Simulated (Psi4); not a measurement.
# UB97-D3(BJ)/def2-TZVP (density fitting, C-PCM carbon tetrachloride) run of C3H2O+ (SMILES [CH2+][C]=C=O)

Aim: the vertical doublet–quartet gap of C3H2O+ at UB97-D3(BJ)/def2-TZVP (density fitting, C-PCM carbon tetrachloride), from 2 runs. Input form: a Python script.

The results are computed with Psi4 1.11.

2 further runs of the same task are left out: 2 that didn't finish.

### Step 1. The structure to begin with

The species is C3H2O+ (6 atoms), meant as a doublet with charge +1. SMILES: `[CH2+][C]=C=O`. Geometry: relaxed at GFN2-xTB.

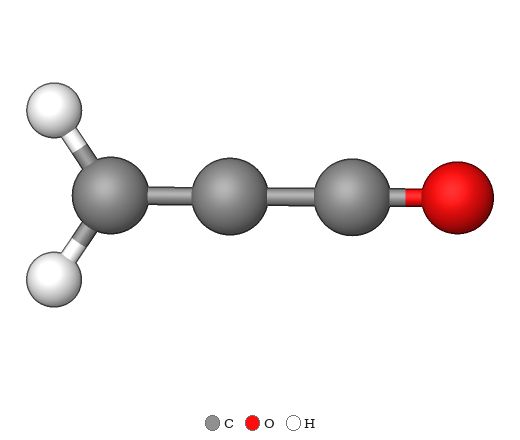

Viewed from a chosen angle; carbon grey, oxygen red, hydrogen white.

### Step 2. The energy at UB97-D3(BJ)/def2-TZVP (density fitting, C-PCM carbon tetrachloride)

The input, c3h2o.xyz:

```xyz
6
C3H2O
C     -0.300140     0.977400    -0.300850
C      0.059050    -0.199820     0.062550
C      0.430620    -1.405680     0.432960
O      0.751350    -2.442640     0.751450
H      0.269630     1.599230    -1.000250
H     -1.210500     1.471500     0.054140
```

The input, calc.py:

```python
import psi4

psi4.set_memory(1600000000)
psi4.set_num_threads(1)
psi4.set_output_file('psi4.out', False)

with open('c3h2o.xyz') as f:
    atoms = ''.join(f.readlines()[2:])
molecule = psi4.geometry('1 2\n' + atoms + 'symmetry c1')

psi4.set_options({
    'basis': 'def2-TZVP',
    'reference': 'uks',
    'scf_type': 'df',
    'pcm': True,
})
psi4.pcm_helper("""
  Units = Angstrom
  Medium {
    SolverType = CPCM
    Solvent = CCl4
  }
  Cavity {
    Type = GePol
    RadiiSet = UFF
    Scaling = False
    Area = 0.3
    Mode = Implicit
  }
""")

e_tot = psi4.energy("b97-d3bj")
print(f'total energy {e_tot:.8f} hartree = {e_tot * 27.211386:.5f} eV')
```

The run is started by

```bash
$ python calc.py
```

psi4.out:

```text
[...]
  Running in c1 symmetry.
[...]
  Nuclear repulsion =   89.239172977244991
[...]
  Multiplicity = 2
[...]
  Nalpha       = 14
  Nbeta        = 13
[...]
    Number of basis functions: 136
[...]
   @DF-UKS iter   1:  -190.14047485337886   -5.52656e-02   4.95558e-03 DIIS/ADIIS
[...]
   @DF-UKS iter  11:  -190.34988980643124   -3.53080e-08   1.91564e-07 DIIS
[...]
   @S^2 Observed:                7.599770255E-01
[...]
    Orbital Energies [Eh]
    ---------------------
    Alpha Occupied:
       1A    -19.003828     2A    -10.200273     3A    -10.128615
       4A    -10.108624     5A     -1.226924     6A     -0.924109
       7A     -0.818935     8A     -0.633607     9A     -0.614208
      10A     -0.599913    11A     -0.586280    12A     -0.555967
      13A     -0.449888    14A     -0.388741
    Alpha Virtual:
      15A     -0.277529    16A     -0.152254    17A     -0.081268
      18A     -0.063908    19A     -0.050237    20A      0.019150
      21A      0.023163    22A      0.065807    23A      0.077231
      24A      0.093967    25A      0.111533    26A      0.129256
[...]
  @DF-UKS Final Energy:  -190.34988980643124
   => Energetics <=
    Nuclear Repulsion Energy =             89.2391729772449906
    One-Electron Energy =                -426.2433691001704688
    Two-Electron Energy =                 171.8338174224396653
    DFT Exchange-Correlation Energy =     -25.1122495471240867
    Empirical Dispersion Energy =          -0.0093777011859580
    VV10 Nonlocal Energy =                  0.0000000000000000
    PCM Polarization Energy =              -0.0578838576353823
    Total Energy =                       -190.3498898064312357
[...]
 Multipole Moments:
 ------------------------------------------------------------------------------------
     Multipole            Electronic (a.u.)      Nuclear  (a.u.)        Total (a.u.)
 ------------------------------------------------------------------------------------
 L = 1.  Multiply by 2.5417464519 to convert [e a0] to [Debye]
 Dipole X            :          0.8543370           -1.3428382           -0.4885012
 Dipole Y            :         -2.7917950            4.3813475            1.5895525
 Dipole Z            :          0.8604374           -1.3497644           -0.4893270
 Magnitude           :                                                    1.7334219
[...]
```

On the terminal:

```text
total energy -190.34988981 hartree = -5179.68433 eV
```

It took 23 s on 1 thread of AMD EPYC 7R43 (Zen 3), shared host; peak memory 0.67 GiB.

### Step 3. The quartet, same level

The input, c3h2o.py:

```python
import psi4

psi4.set_memory(1600000000)
psi4.set_num_threads(1)
psi4.set_output_file('psi4.out', False)

geom = psi4.geometry("""
1 4
C     -0.300140     0.977400    -0.300850
C      0.059050    -0.199820     0.062550
C      0.430620    -1.405680     0.432960
O      0.751350    -2.442640     0.751450
H      0.269630     1.599230    -1.000250
H     -1.210500     1.471500     0.054140
symmetry c1
""")

psi4.set_options({
    'basis': 'def2-TZVP',
    'reference': 'uks',
    'scf_type': 'df',
    'pcm': True,
})
psi4.pcm_helper("""
  Units = Angstrom
  Medium {
    SolverType = CPCM
    Solvent = CCl4
  }
  Cavity {
    Type = GePol
    RadiiSet = UFF
    Scaling = False
    Area = 0.3
    Mode = Implicit
  }
""")

e, wfn = psi4.energy("b97-d3bj", return_wfn=True)
print(f'b97-d3bj energy: {e:.10f} Eh')
for k, v in sorted(psi4.core.scalar_variables().items()):
    print(f'{k:45s} {v:18.10f}')
```

The run is started by

```bash
$ python c3h2o.py
```

psi4.out:

```text
[...]
  Running in c1 symmetry.
[...]
  Nuclear repulsion =   89.239172977244991
[...]
  Multiplicity = 4
[...]
  Nalpha       = 15
  Nbeta        = 12
[...]
    Number of basis functions: 136
[...]
   @DF-UKS iter   1:  -190.04287592030795    4.23333e-02   4.64416e-03 DIIS/ADIIS
[...]
   @DF-UKS iter  10:  -190.22252755983394   -8.23393e-08   2.99198e-07 DIIS
[...]
   @S^2 Observed:                3.762598915E+00
[...]
    Orbital Energies [Eh]
    ---------------------
    Alpha Occupied:
       1A    -18.996998     2A    -10.173318     3A    -10.171812
       4A    -10.091523     5A     -1.225162     6A     -0.958083
       7A     -0.839079     8A     -0.638725     9A     -0.620270
      10A     -0.602589    11A     -0.598604    12A     -0.561351
      13A     -0.500338    14A     -0.402047    15A     -0.310927
    Alpha Virtual:
      16A     -0.155434    17A     -0.112893    18A     -0.074443
      19A     -0.052503    20A      0.017100    21A      0.019860
      22A      0.062729    23A      0.077627    24A      0.092038
      25A      0.113196    26A      0.128698    27A      0.145186
[...]
  @DF-UKS Final Energy:  -190.22252755983394
   => Energetics <=
    Nuclear Repulsion Energy =             89.2391729772449906
    One-Electron Energy =                -426.0519456705185348
    Two-Electron Energy =                 171.8309595075796210
    DFT Exchange-Correlation Energy =     -25.1724337623863477
    Empirical Dispersion Energy =          -0.0093777011859580
    VV10 Nonlocal Energy =                  0.0000000000000000
    PCM Polarization Energy =              -0.0589029105677171
    Total Energy =                       -190.2225275598339351
[...]
 Multipole Moments:
 ------------------------------------------------------------------------------------
     Multipole            Electronic (a.u.)      Nuclear  (a.u.)        Total (a.u.)
 ------------------------------------------------------------------------------------
 L = 1.  Multiply by 2.5417464519 to convert [e a0] to [Debye]
 Dipole X            :          0.8502391           -1.3428382           -0.4925991
 Dipole Y            :         -2.7796868            4.3813475            1.6016607
 Dipole Z            :          0.8569405           -1.3497644           -0.4928239
 Magnitude           :                                                    1.7466672
[...]
```

Standard output:

```text
b97-d3bj energy: -190.2225275598 Eh
B97-D3BJ DISPERSION CORRECTION ENERGY              -0.0093777012
CURRENT ENERGY                                   -190.2225275598
CURRENT REFERENCE ENERGY                         -190.2225275598
DD SOLVATION ENERGY                                 0.0000000000
DFT FUNCTIONAL TOTAL ENERGY                      -190.1542469481
DFT TOTAL ENERGY                                 -190.1636246493
DFT VV10 ENERGY                                     0.0000000000
DFT XC ENERGY                                     -25.1724337624
DISPERSION CORRECTION ENERGY                       -0.0093777012
GRID ELECTRONS ALPHA                               15.0000000619
GRID ELECTRONS BETA                                12.0000011223
GRID ELECTRONS TOTAL                               27.0000011841
NUCLEAR REPULSION ENERGY                           89.2391729772
ONE-ELECTRON ENERGY                              -426.0519456705
PCM POLARIZATION ENERGY                            -0.0589029106
PE ENERGY                                           0.0000000000
SCF ITERATION ENERGY                             -190.2225275598
SCF ITERATIONS                                     10.0000000000
SCF TOTAL ENERGY                                 -190.2225275598
TWO-ELECTRON ENERGY                               171.8309595076
XC GRID RADIAL POINTS                              75.0000000000
XC GRID SPHERICAL POINTS                          302.0000000000
XC GRID TOTAL POINTS                           130028.0000000000
```

Run time: 22 s. Hardware: 1 thread of AMD EPYC 7R43 (Zen 3), shared host; peak memory 0.68 GiB.

### Step 4. Summary of results

At UB97-D3(BJ)/def2-TZVP (density fitting, C-PCM carbon tetrachloride):

```
                                        quantity          value
                           doublet: total energy  -190.34989 Eh
     doublet: HOMO energy (highest over α and β)      -10.58 eV
      doublet: LUMO energy (lowest over α and β)       -9.13 eV
                      doublet: dispersion energy  -24.62 kJ/mol
             doublet: solvent term in the energy  -152.0 kJ/mol
                                   doublet: ⟨S²⟩          0.760
                           quartet: total energy  -190.22253 Eh
     quartet: HOMO energy (highest over α and β)       -8.46 eV
                      quartet: dispersion energy  -24.62 kJ/mol
             quartet: solvent term in the energy  -154.6 kJ/mol
                                   quartet: ⟨S²⟩          3.763
vertical energy of the quartet above the doublet       3.466 eV
```

In words: At this shape the quartet lies 3.47 eV (334 kJ/mol) above the doublet.
